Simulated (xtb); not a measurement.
## BSiPNH₆F: frequency calculation (part 1 of 2)

The run: frequency calculation of BSiPNH₆F, SMILES BP[SiH](N)F. Method and program: GFN2-xTB (xtb 6.7.1).

The geometry was optimised with GFN2-xTB.

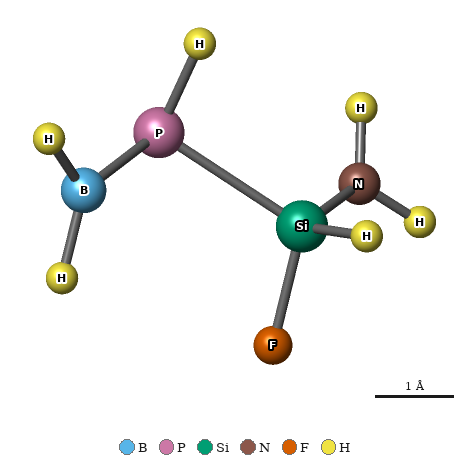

**Figure 1.** The structure as given in the input (ball-and-stick view, seen at a tilt).

**Input file (coord)**
```
$coord
     -0.696420768708      4.444938201300     -0.844291837960  b
      0.497678272181      1.396469811576     -1.937914140804  p
     -0.285046288639     -1.378044981861      1.111763673640  si
      0.370707573868     -4.265697678379     -0.174780769267  n
     -3.264142832327     -1.453841896720      1.719140547356  f
     -2.816731275061      4.586837735998     -0.235403183345  h
      0.553387398335      6.261626411209     -0.987117338460  h
      3.089305371277      1.603130260565     -1.700677923118  h
      0.769515375209     -0.810276767717      3.605691932092  h
      1.881883761209     -4.520697321636     -1.296503299583  h
     -0.100136587344     -5.864424877074      0.740092339448  h
$end
```

**File detailed.inp**
```
$symmetry
   desy=0.0001
$end
```

Run on 1 thread of Intel Xeon @ 2.70GHz, 189 GiB of memory available, shared host.

Run as:
```bash
xtb --gfn 2 --hess -I detailed.inp -- coord | tee coord.out
```

**What the program printed**
```
* xtb version 6.7.1
   ID    Z sym.   atoms
    1    5 b      1
    2   15 p      2
    3   14 si     3
    4    7 n      4
    5    9 f      5
    6    1 h      6-11

           -------------------------------------------------
          |                Calculation Setup                |
           -------------------------------------------------

          program call               : xtb --gfn 2 --hess -I detailed.inp -- coord
          coordinate file            : coord
          omp threads                :                     1

           -------------------------------------------------
          |                 G F N 2 - x T B                 |
           -------------------------------------------------

      * Hamiltonian:
        H0-scaling (s, p, d)           1.850000    2.230000    2.230000
        zeta-weighting                 0.500000
      * Dispersion:
        s8                             2.700000
        a1                             0.520000
        a2                             5.000000
        s9                             5.000000
      * Repulsion:
        kExp                           1.500000    1.000000
        rExp                           1.000000
      * Coulomb:
        alpha                          2.000000
        third order                    shell-resolved
        anisotropic                    true
        a3                             3.000000
        a5                             4.000000
        cn-shift                       1.200000
        cn-exp                         4.000000
        max-rad                        5.000000

          ...................................................
          :                      SETUP                      :
          :.................................................:
          :  # basis functions                  38          :
          :  # atomic orbitals                  36          :
          :  # shells                           18          :
          :  # electrons                        30          :
          :  max. iterations                   250          :
          :  Hamiltonian                  GFN2-xTB          :
          :  restarted?                      false          :
          :  GBSA solvation                  false          :
          :  PC potential                    false          :
          :  electronic temp.          300.0000000     K    :
          :  accuracy                    1.0000000          :
          :  -> integral cutoff          0.2500000E+02      :
          :  -> integral neglect         0.1000000E-07      :
          :  -> SCF convergence          0.1000000E-05 Eh   :
          :  -> wf. convergence          0.1000000E-03 e    :
          :  Broyden damping             0.4000000          :
          :  net charge                          0          :
          :  unpaired electrons                  0          :
          ...................................................

 iter      E             dE          RMSdq      gap      omega  full diag
   1    -16.2124305 -0.162124E+02  0.970E+00    3.60       0.0  T
   2    -16.3438778 -0.131447E+00  0.651E+00    2.27       1.0  T
   3    -16.3447823 -0.904451E-03  0.398E+00    3.73       1.0  T
   4    -16.3890066 -0.442243E-01  0.223E+00    2.87       1.0  T
   5    -16.3963386 -0.733204E-02  0.102E+00    3.09       1.0  T
   6    -16.3966346 -0.295990E-03  0.578E-01    3.08       1.0  T
   7    -16.3975848 -0.950175E-03  0.260E-01    3.05       1.0  T
   8    -16.3975602  0.245278E-04  0.141E-01    3.04       1.0  T
   9    -16.3975920 -0.317136E-04  0.462E-02    3.03       1.0  T
  10    -16.3976036 -0.116175E-04  0.970E-03    3.04       3.1  T
  11    -16.3976036 -0.189274E-07  0.776E-03    3.04       3.9  T
  12    -16.3976038 -0.164868E-06  0.202E-03    3.04      14.9  T
  13    -16.3976038 -0.675066E-08  0.702E-04    3.04      43.0  T
  14    -16.3976038 -0.494676E-09  0.359E-04    3.04      83.9  T

   *** convergence criteria satisfied after 14 iterations ***

         #    Occupation            Energy/Eh            Energy/eV
      -------------------------------------------------------------
         1        2.0000           -0.8449394             -22.9920
       ...           ...                  ...                  ...
         9        2.0000           -0.4936359             -13.4325
        10        2.0000           -0.4685292             -12.7493
        11        2.0000           -0.4551410             -12.3850
        12        2.0000           -0.4245450             -11.5525
        13        2.0000           -0.4132427             -11.2449
        14        2.0000           -0.3988404             -10.8530
        15        2.0000           -0.3696323             -10.0582 (HOMO)
        16                         -0.2578774              -7.0172 (LUMO)
        17                         -0.1895209              -5.1571
        18                         -0.1727393              -4.7005
        19                         -0.1242552              -3.3812
        20                         -0.1197537              -3.2587
       ...                                ...                  ...
        36                          1.0762924              29.2874
      -------------------------------------------------------------
                  HL-Gap            0.1117549 Eh            3.0410 eV
             Fermi-level           -0.3137548 Eh           -8.5377 eV

 SCC (total)                   0 d,  0 h,  0 min,  0.008 sec
 SCC setup                      ...        0 min,  0.000 sec (  1.103%)
 Dispersion                     ...        0 min,  0.000 sec (  0.476%)
 classical contributions        ...        0 min,  0.000 sec (  0.181%)
 integral evaluation            ...        0 min,  0.001 sec ( 14.374%)
 iterations                     ...        0 min,  0.005 sec ( 55.343%)
 molecular gradient             ...        0 min,  0.002 sec ( 27.420%)
 printout                       ...        0 min,  0.000 sec (  1.007%)

         :::::::::::::::::::::::::::::::::::::::::::::::::::::
         ::                     SUMMARY                     ::
         :::::::::::::::::::::::::::::::::::::::::::::::::::::
         :: total energy             -16.264626444752 Eh    ::
         :: gradient norm              0.000089075528 Eh/a0 ::
         :: HOMO-LUMO gap              3.041004648858 eV    ::
         ::.................................................::
         :: SCC energy               -16.397598834586 Eh    ::
         :: -> isotropic ES            0.058532741612 Eh    ::
         :: -> anisotropic ES          0.003228786798 Eh    ::
         :: -> anisotropic XC         -0.000523605780 Eh    ::
         :: -> dispersion             -0.007091288851 Eh    ::
         :: repulsion energy           0.132972389834 Eh    ::
         :: add. restraining           0.000000000000 Eh    ::
         :: total charge              -0.000000000000 e     ::
         :::::::::::::::::::::::::::::::::::::::::::::::::::::

           -------------------------------------------------
          |                Numerical Hessian                |
           -------------------------------------------------
step length          :   0.00500
SCC accuracy         :   0.30000
Hessian scale factor :   1.00000
frozen atoms in %    :   0.00000    0
RMS gradient         :   0.00009
estimated CPU  time      0.01 min

writing file <hessian>.

 projected vibrational frequencies (cm⁻¹)
eigval :       -0.00    -0.00    -0.00    -0.00     0.00     0.00
eigval :       30.59    99.43   143.49   157.76   217.43   269.93
eigval :      293.85   412.34   483.39   561.87   636.56   681.72
eigval :      722.11   764.61   775.78   807.51   831.70   874.07
eigval :      939.11  1161.92  1493.78  2215.77  2326.46  2629.90
eigval :     2672.33  3486.54  3532.57
           -------------------------------------------------
          |                Property Printout                |
           -------------------------------------------------

    * Orbital Energies and Occupations

         #    Occupation            Energy/Eh            Energy/eV
      -------------------------------------------------------------
         1        2.0000           -0.8449385             -22.9919
       ...           ...                  ...                  ...
         3        2.0000           -0.6261834             -17.0393
         4        2.0000           -0.5888531             -16.0235
         5        2.0000           -0.5319303             -14.4746
         6        2.0000           -0.5114148             -13.9163
         7        2.0000           -0.5066810             -13.7875
         8        2.0000           -0.4997473             -13.5988
         9        2.0000           -0.4936353             -13.4325
        10        2.0000           -0.4685284             -12.7493
        11        2.0000           -0.4551406             -12.3850
        12        2.0000           -0.4245452             -11.5525
        13        2.0000           -0.4132424             -11.2449
        14        2.0000           -0.3988397             -10.8530
        15        2.0000           -0.3696315             -10.0582 (HOMO)
        16                         -0.2578767              -7.0172 (LUMO)
        17                         -0.1895194              -5.1571
        18                         -0.1727379              -4.7004
        19                         -0.1242540              -3.3811
        20                         -0.1197520              -3.2586
        21                         -0.0869856              -2.3670
        22                         -0.0137726              -0.3748
        23                          0.0104972               0.2856
        24                          0.0273029               0.7429
        25                          0.0924374               2.5154
        26                          0.1233212               3.3557
       ...                                ...                  ...
        36                          1.0762930              29.2874
      -------------------------------------------------------------
                  HL-Gap            0.1117548 Eh            3.0410 eV
             Fermi-level           -0.3137541 Eh           -8.5377 eV

     #   Z          covCN         q      C6AA      α(0)
     1   5 b        2.835     0.239    17.707     7.028
     2  15 p        2.865    -0.242   171.624    23.542
     3  14 si       3.375     0.551   108.036    20.598
     4   7 n        2.542    -0.377    29.769     8.103
     5   9 f        0.705    -0.274    12.045     4.098
     6   1 h        0.939    -0.101     5.584     3.695
     7   1 h        0.939    -0.102     5.610     3.703
     8   1 h        0.977     0.014     2.825     2.627
     9   1 h        0.918    -0.045     3.962     3.113
    10   1 h        0.861     0.172     1.262     1.760
    11   1 h        0.861     0.166     1.296     1.783

 Mol. C6AA /au·bohr⁶  :       2194.552542
 Mol. C8AA /au·bohr⁸  :      82171.147798
 Mol. α(0) /au        :         80.049223
```
